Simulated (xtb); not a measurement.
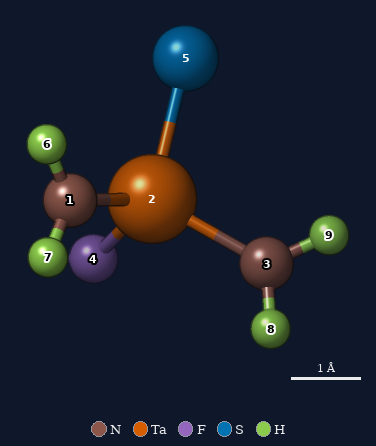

Fig. 1: The structure as given in the input (ball-and-stick view, seen at a tilt; atoms are numbered from 1 in the order of the input). Sticks mark near contacts. Bond lengths as drawn: F–Ta 1.88 Å, H–N 1.01 Å, N–Ta 1.96 Å and S–Ta 2.16 Å.

## Geometry relaxation of TaN$_{2}$H$_{4}$SF (part 1 of 4)

System: TaN$_{2}$H$_{4}$SF.
Method: GFN2-xTB (xtb 6.7.1).

The geometry comes from this level: PBE0-D4/def2-TZVP.

## Input (start.xyz)
```
9

N     -1.13180000     1.19670000    -0.31600000
Ta     0.44450000     0.03510000    -0.47840000
N      0.46720000    -1.33670000     0.92810000
F      0.37170000    -0.83170000    -2.15010000
S      2.20460000     1.26760000    -0.22940000
H     -1.10050000     2.19500000    -0.17260000
H     -2.08870000     0.87110000    -0.31340000
H     -0.27880000    -1.99600000     1.10220000
H      1.20030000    -1.44760000     1.61260000
```

Command:
```bash
xtb start.xyz --ohess vtight --gfn2 > run.log 2> xtb.err
```

## What the program printed
```
* xtb version 6.7.1
   ID    Z sym.   atoms
    1    7 N      1, 3
    2   73 Ta     2
    3    9 F      4
    4   16 S      5
    5    1 H      6-9

           -------------------------------------------------
          |                Calculation Setup                |
           -------------------------------------------------

          program call               : xtb start.xyz --ohess vtight --gfn2
          coordinate file            : start.xyz
          omp threads                :                     1

           -------------------------------------------------
          |                 G F N 2 - x T B                 |
           -------------------------------------------------

      * Hamiltonian:
        H0-scaling (s, p, d)           1.850000    2.230000    2.230000
        zeta-weighting                 0.500000
      * Dispersion:
        s8                             2.700000
        a1                             0.520000
        a2                             5.000000
        s9                             5.000000
      * Repulsion:
        kExp                           1.500000    1.000000
        rExp                           1.000000
      * Coulomb:
        alpha                          2.000000
        third order                    shell-resolved
        anisotropic                    true
        a3                             3.000000
        a5                             4.000000
        cn-shift                       1.200000
        cn-exp                         4.000000
        max-rad                        5.000000

          ...................................................
          :                      SETUP                      :
          :.................................................:
          :  # basis functions                  36          :
          :  # atomic orbitals                  34          :
          :  # shells                           16          :
          :  # electrons                        32          :
          :  max. iterations                   250          :
          :  Hamiltonian                  GFN2-xTB          :
          :  restarted?                      false          :
          :  GBSA solvation                  false          :
          :  PC potential                    false          :
          :  electronic temp.          300.0000000     K    :
          :  accuracy                    1.0000000          :
          :  -> integral cutoff          0.2500000E+02      :
          :  -> integral neglect         0.1000000E-07      :
          :  -> SCF convergence          0.1000000E-05 Eh   :
          :  -> wf. convergence          0.1000000E-03 e    :
          :  Broyden damping             0.4000000          :
          :  net charge                          0          :
          :  unpaired electrons                  0          :
          ...................................................

 iter      E             dE          RMSdq      gap      omega  full diag
   1    -16.4807860 -0.164808E+02  0.164E+01    1.51       0.0  T
   2    -17.1559503 -0.675164E+00  0.178E+01    4.54       1.0  T
   3    -17.8311517 -0.675201E+00  0.115E+01    2.69       1.0  T
   4    -17.8499490 -0.187973E-01  0.103E+01    2.70       1.0  T
   5    -17.9619032 -0.111954E+00  0.538E+00    2.47       1.0  T
   6    -17.9584566  0.344656E-02  0.334E+00    2.88       1.0  T
   7    -17.9759978 -0.175412E-01  0.148E+00    2.62       1.0  T
   8    -17.9773291 -0.133126E-02  0.105E+00    2.52       1.0  T
   9    -17.9782386 -0.909473E-03  0.128E-01    2.60       1.0  T
  10    -17.9782155  0.230334E-04  0.193E-01    2.60       1.0  T
  11    -17.9782481 -0.325661E-04  0.194E-02    2.61       1.7  T
  12    -17.9782484 -0.323366E-06  0.285E-02    2.61       1.2  T
  13    -17.9782488 -0.390121E-06  0.653E-03    2.61       5.1  T
  14    -17.9782489 -0.485648E-07  0.228E-03    2.61      14.6  T
  15    -17.9782489 -0.100421E-07  0.755E-04    2.61      44.1  T
  16    -17.9782489 -0.135236E-08  0.268E-04    2.61     124.4  T

   *** convergence criteria satisfied after 16 iterations ***

         #    Occupation            Energy/Eh            Energy/eV
      -------------------------------------------------------------
         1        2.0000           -0.8064708             -21.9452
       ...           ...                  ...                  ...
        10        2.0000           -0.4784208             -13.0185
        11        2.0000           -0.4743568             -12.9079
        12        2.0000           -0.4263188             -11.6007
        13        2.0000           -0.4116790             -11.2024
        14        2.0000           -0.4002265             -10.8907
        15        2.0000           -0.3828881             -10.4189
        16        2.0000           -0.3799588             -10.3392 (HOMO)
        17                         -0.2842118              -7.7338 (LUMO)
        18                         -0.2789243              -7.5899
        19                         -0.2372438              -6.4557
        20                         -0.2148743              -5.8470
        21                         -0.2012141              -5.4753
       ...                                ...                  ...
        34                          1.1955196              32.5317
      -------------------------------------------------------------
                  HL-Gap            0.0957471 Eh            2.6054 eV
             Fermi-level           -0.3320853 Eh           -9.0365 eV

 SCC (total)                   0 d,  0 h,  0 min,  0.010 sec
 SCC setup                      ...        0 min,  0.000 sec (  0.795%)
 Dispersion                     ...        0 min,  0.000 sec (  0.397%)
 classical contributions        ...        0 min,  0.000 sec (  0.157%)
 integral evaluation            ...        0 min,  0.001 sec ( 13.528%)
 iterations                     ...        0 min,  0.006 sec ( 58.577%)
 molecular gradient             ...        0 min,  0.003 sec ( 25.607%)
 printout                       ...        0 min,  0.000 sec (  0.839%)

         :::::::::::::::::::::::::::::::::::::::::::::::::::::
         ::                     SUMMARY                     ::
         :::::::::::::::::::::::::::::::::::::::::::::::::::::
         :: total energy             -17.861011197359 Eh    ::
         :: gradient norm              0.063393351936 Eh/a0 ::
         :: HOMO-LUMO gap              2.605410659730 eV    ::
         ::.................................................::
         :: SCC energy               -17.978236977071 Eh    ::
         :: -> isotropic ES            0.070918935211 Eh    ::
         :: -> anisotropic ES         -0.001891929385 Eh    ::
         :: -> anisotropic XC          0.002546799679 Eh    ::
         :: -> dispersion             -0.005700594597 Eh    ::
         :: repulsion energy           0.117225779712 Eh    ::
         :: add. restraining           0.000000000000 Eh    ::
         :: total charge               0.000000000000 e     ::
         :::::::::::::::::::::::::::::::::::::::::::::::::::::

      -----------------------------------------------------------
     |                   =====================                   |
     |                        A N C O P T                        |
     |                   =====================                   |
     |               Approximate Normal Coordinate               |
     |                Rational Function Optimizer                |
      -----------------------------------------------------------
      -----------------------------------------------------------
     |                   =====================                   |
     |                        A N C O P T                        |
     |                   =====================                   |
     |               Approximate Normal Coordinate               |
     |                Rational Function Optimizer                |
      -----------------------------------------------------------

          ...................................................
          :                      SETUP                      :
          :.................................................:
          :   optimization level         verytight          :
          :   max. optcycles                   200          :
          :   ANC micro-cycles                  20          :
          :   degrees of freedom                21          :
          :.................................................:
          :   RF solver                   davidson          :
          :   write xtbopt.log                true          :
          :   linear?                        false          :
          :   energy convergence         0.1000000E-06 Eh   :
          :   grad. convergence          0.2000000E-03 Eh/α :
          :   maxmium RF displ.          1.0000000          :
          :   Hlow (freq-cutoff)         0.1000000E-01      :
          :   Hmax (freq-cutoff)         5.0000000          :
          :   S6 in model hess.         20.0000000          :
          ...................................................

generating ANC from exact Hessian ...
Using Lindh-Hessian (1995)
 Shifting diagonal of input Hessian by    7.7158564387109704E-003
 Lowest  eigenvalues of input Hessian
    0.000000    0.000000    0.000000    0.000000    0.000000    0.000000
    0.010000    0.010488    0.012011    0.012039    0.012624    0.015325
    0.016447    0.026837    0.031554    0.060492    0.067417    0.102002
 Highest eigenvalues
    0.405808    0.634810    1.167444    1.191036    1.317943    1.320401

........................................................................
.............................. CYCLE    1 ..............................
........................................................................

 iter      E             dE          RMSdq      gap      omega  full diag
   1    -17.9782489 -0.179782E+02  0.192E-05    2.61       0.0  T
   2    -17.9782489  0.248690E-13  0.204E-05    2.61    1633.7  T
   3    -17.9782489 -0.191847E-12  0.616E-06    2.61    5410.6  T
     SCC iter.                  ...        0 min,  0.002 sec
     gradient                   ...        0 min,  0.003 sec
 * total energy  :   -17.8610112 Eh     change       -0.1091252E-09 Eh
   gradient norm :     0.0633929 Eh/α   predicted     0.0000000E+00 (-100.00%)
   displ. norm   :     0.3966363 α      lambda       -0.1847648E-01
   maximum displ.:     0.2466648 α      in ANC's #7, #12, #14, ...

........................................................................
.............................. CYCLE    2 ..............................
........................................................................

 iter      E             dE          RMSdq      gap      omega  full diag
   1    -17.9594938 -0.179595E+02  0.229E+00    1.86       0.0  T
   2    -17.9550866  0.440720E-02  0.226E+00    2.12       1.0  T
   3    -17.9608356 -0.574902E-02  0.110E+00    1.89       1.0  T
   4    -17.9617781 -0.942552E-03  0.178E-01    1.95       1.0  T
   5    -17.9617886 -0.104237E-04  0.137E-01    1.93       1.0  T
   6    -17.9618105 -0.219623E-04  0.392E-02    1.94       1.0  T
   7    -17.9618126 -0.203712E-05  0.170E-02    1.94       2.0  T
   8    -17.9618126 -0.882777E-07  0.330E-03    1.94      10.1  T
   9    -17.9618127 -0.181796E-07  0.186E-03    1.94      17.9  T
  10    -17.9618127 -0.175155E-08  0.287E-04    1.94     116.1  T
  11    -17.9618127 -0.797691E-10  0.934E-05    1.94     357.1  T
     SCC iter.                  ...        0 min,  0.004 sec
     gradient                   ...        0 min,  0.003 sec
 * total energy  :   -17.8638938 Eh     change       -0.2882571E-02 Eh
   gradient norm :     0.0451752 Eh/α   predicted    -0.1069161E-01 ( 270.91%)
   displ. norm   :     0.2970838 α      lambda       -0.6252359E-02
   maximum displ.:     0.2421258 α      in ANC's #7, #11, #1, ...

........................................................................
.............................. CYCLE    3 ..............................
........................................................................

 iter      E             dE          RMSdq      gap      omega  full diag
   1    -17.9664554 -0.179665E+02  0.573E-01    2.04       0.0  T
   2    -17.9645878  0.186760E-02  0.237E+00    2.26       1.0  T
   3    -17.9658717 -0.128394E-02  0.195E+00    2.23       1.0  T
   4    -17.9675937 -0.172194E-02  0.196E-01    2.17       1.0  T
   5    -17.9677435 -0.149792E-03  0.944E-02    2.15       1.0  T
   6    -17.9677469 -0.347121E-05  0.222E-02    2.16       1.5  T
   7    -17.9677471 -0.210726E-06  0.120E-02    2.16       2.8  T
   8    -17.9677471  0.119831E-07  0.615E-03    2.16       5.4  T
   9    -17.9677471 -0.208681E-07  0.858E-04    2.16      38.8  T
  10    -17.9677471 -0.175355E-09  0.241E-04    2.16     138.3  T
     SCC iter.                  ...        0 min,  0.004 sec
     gradient                   ...        0 min,  0.003 sec
 * total energy  :   -17.8679682 Eh     change       -0.4074382E-02 Eh
   gradient norm :     0.0155111 Eh/α   predicted    -0.3402091E-02 ( -16.50%)
   displ. norm   :     0.1113325 α      lambda       -0.9496645E-03
   maximum displ.:     0.0601352 α      in ANC's #1, #14, #5, ...

........................................................................
.............................. CYCLE    4 ..............................
........................................................................

 iter      E             dE          RMSdq      gap      omega  full diag
   1    -17.9702794 -0.179703E+02  0.363E-01    2.28       0.0  T
   2    -17.9702835 -0.406731E-05  0.291E-01    2.30       1.0  T
   3    -17.9702341  0.493752E-04  0.218E-01    2.28       1.0  T
   4    -17.9702815 -0.474215E-04  0.725E-02    2.30       1.0  T
   5    -17.9702891 -0.754348E-05  0.157E-02    2.30       2.1  T
   6    -17.9702891 -0.298620E-07  0.120E-02    2.30       2.8  T
   7    -17.9702893 -0.182942E-06  0.149E-03    2.30      22.4  T
   8    -17.9702893 -0.263988E-09  0.431E-04    2.30      77.4  T
   9    -17.9702893 -0.142677E-10  0.126E-04    2.30     264.6  T
     SCC iter.                  ...        0 min,  0.003 sec
     gradient                   ...        0 min,  0.003 sec
 * total energy  :   -17.8683117 Eh     change       -0.3435249E-03 Eh
   gradient norm :     0.0077743 Eh/α   predicted    -0.4807176E-03 (  39.94%)
   displ. norm   :     0.0494534 α      lambda       -0.1669672E-03
   maximum displ.:     0.0325051 α      in ANC's #7, #5, #11, ...

........................................................................
.............................. CYCLE    5 ..............................
........................................................................

 iter      E             dE          RMSdq      gap      omega  full diag
   1    -17.9691880 -0.179692E+02  0.179E-01    2.25       0.0  T
   2    -17.9691830  0.497035E-05  0.801E-02    2.26       1.0  T
   3    -17.9691756  0.745526E-05  0.135E-01    2.25       1.0  T
   4    -17.9691921 -0.165485E-04  0.111E-02    2.25       3.0  T
   5    -17.9691921  0.593159E-07  0.705E-03    2.25       4.7  T
   6    -17.9691922 -0.103362E-06  0.149E-03    2.25      22.4  T
   7    -17.9691922 -0.138337E-08  0.726E-04    2.25      45.9  T
   8    -17.9691922 -0.573404E-09  0.828E-05    2.25     402.6  T
     SCC iter.                  ...        0 min,  0.003 sec
     gradient                   ...        0 min,  0.003 sec
 * total energy  :   -17.8684123 Eh     change       -0.1006080E-03 Eh
   gradient norm :     0.0024538 Eh/α   predicted    -0.8368753E-04 ( -16.82%)
   displ. norm   :     0.0453415 α      lambda       -0.3981315E-04
   maximum displ.:     0.0366032 α      in ANC's #1, #11, #7, ...

........................................................................
.............................. CYCLE    6 ..............................
........................................................................
```

The xtb run behind this (9 atoms in its input) needed 0.53 s on one thread of Intel Xeon Platinum 8259CL (Skylake/Cascade Lake). The host was shared, so the time is rough.
